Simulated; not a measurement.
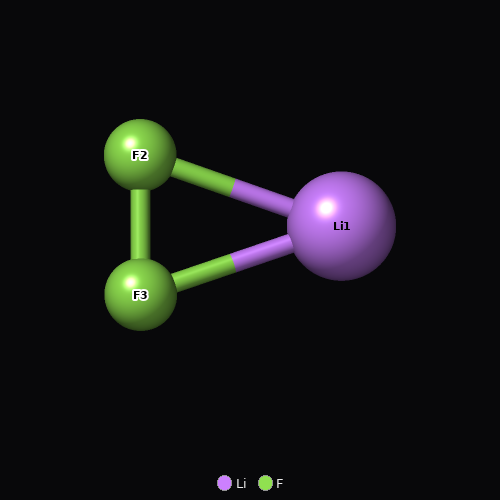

The system is F₂Li, charge +1; the picture shows the reference structure. The turn is about an axis along (−0.69, −0.72, −0.00) in the frame of the relaxed pair, normal to the line between the partners. First axis: distance F3···Li1. Second axis: turn of Li1 about F3. The grid has 15 × 15 points. At 42 points there is no value (left out of the scan, as a rule where atoms come close). Points are written as (first, second). Energies: kJ/mol, counted from the lowest grid point. The restricted reference is unstable at some or all points, so the energies there are unreliable. Level of theory: RHF-MP2, frozen core/def2-TZVPD.

Its coordinates:

```yaml
atoms:
  - { symbol: Li, position_ang: [0.1973, -0.1876, -1.3325] }
  - { symbol: F, position_ang: [-0.6004, 0.5707, 0.5249] }
  - { symbol: F, position_ang: [0.4031, -0.3832, 0.8076] }
```

Range: distance F3···Li1 from 1.813 to 3.213 Å; turn of Li1 about F3 from −120.0 to 120.0°.

> What landscape does the calculation give?

The lowest grid point is at (2.145 Å, 0.0°). Some other grid points that lie below all their computed neighbours, which need not make them true minima: (2.568 Å, −17.1°) (0.47 kJ/mol higher). The highest grid point, (2.145 Å, −34.3°), lies 217.2 kJ/mol above the lowest.

| turn of Li1 about F3 ↓, distance F3···Li1 → | 1.813 | 1.848 | 1.905 | 1.975 | 2.056 | 2.145 | 2.241 | 2.344 | 2.453 | 2.568 | 2.688 | 2.812 | 2.942 | 3.075 | 3.213 |
| --- | --- | --- | --- | --- | --- | --- | --- | --- | --- | --- | --- | --- | --- | --- | --- |
| 120.0 | 30.7 | 28.8 | 26.5 | 24.8 | 23.7 | 23.3 | 23.4 | 23.8 | 24.3 | 25.0 | 25.5 | 26.1 | 26.5 | 26.9 | 27.2 |
| 102.9 | 31.5 | 29.6 | 27.3 | 25.5 | 24.4 | 24.0 | 24.0 | 24.4 | 24.9 | 25.4 | 26.0 | 26.4 | 26.8 | 27.2 | 27.4 |
| 85.7 | 26.9 | 24.9 | 22.6 | 20.9 | 20.0 | 19.8 | 20.1 | 20.8 | 21.7 | 22.6 | 23.5 | 24.2 | 24.9 | 25.5 | 26.0 |
| 68.6 | 19.1 | 17.1 | 14.8 | 13.2 | 12.5 | 12.7 | 13.5 | 14.7 | 16.2 | 17.7 | 19.1 | 20.5 | 21.6 | 22.6 | 23.5 |
| 51.4 | 12.0 | 9.8 | 7.4 | 5.9 | 5.4 | 5.9 | 7.1 | 8.9 | 10.9 | 12.9 | 14.9 | 16.7 | 18.3 | 19.7 | 20.9 |
| 34.3 | 8.2 | 6.0 | 3.4 | 1.8 | 1.3 | 1.9 | 3.4 | 5.4 | 7.6 | 10.0 | 12.2 | 14.3 | 16.1 | 17.7 | 19.1 |
| 17.1 | 8.1 | 5.7 | 2.9 | 1.0 | 0.3 | 0.8 | 2.1 | 4.0 | 6.2 | 8.6 | 10.8 | 12.9 | 14.8 | 16.5 | 18.0 |
| 0.0 | 14.3 | 10.8 | 6.4 | 3.0 | 0.8 | 0.0 | 0.4 | 1.6 | 3.4 | 5.6 | 7.8 | 10.1 | 12.2 | 14.1 | 15.9 |
| −17.1 | 86.5 | 74.7 | 58.2 | 41.9 | 27.6 | 16.4 | 8.4 | 3.4 | 0.9 | 0.5 | 1.4 | 3.3 | 5.7 | 8.3 | 10.8 |
| −34.3 | – | – | – | – | – | 217.2 | 144.0 | 89.5 | 51.9 | 27.7 | 13.6 | 6.7 | 4.4 | 4.8 | 6.9 |
| −51.4 | – | – | – | – | – | – | – | – | – | 197.1 | 111.1 | 61.9 | 35.3 | 22.4 | 17.2 |
| −68.6 | – | – | – | – | – | – | – | – | – | – | – | 131.5 | 75.0 | 46.3 | 32.4 |
| −85.7 | – | – | – | – | – | – | – | – | – | – | 153.2 | 85.9 | 49.0 | 30.7 | 22.4 |
| −102.9 | – | – | – | – | – | – | – | 162.0 | 96.9 | 54.4 | 28.9 | 15.0 | 8.6 | 6.9 | 7.8 |
| −120.0 | 155.0 | 136.1 | 109.1 | 81.8 | 57.0 | 36.8 | 21.6 | 11.0 | 4.6 | 1.4 | 0.8 | 1.8 | 3.9 | 6.4 | 9.2 |

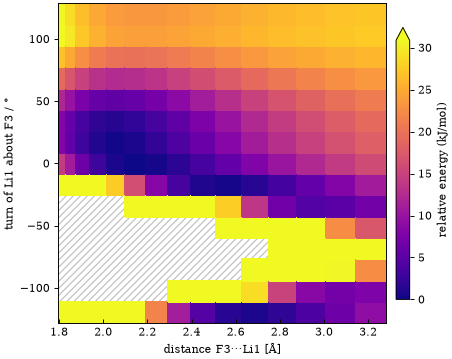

Drawn: one coloured cell a grid point, one colour for all values above the top of the scale, hatched blanks where no value was computed.

Time for the 183 points that were run: 4.8 min on 1 thread of Arm Neoverse V2, with other jobs on the host.
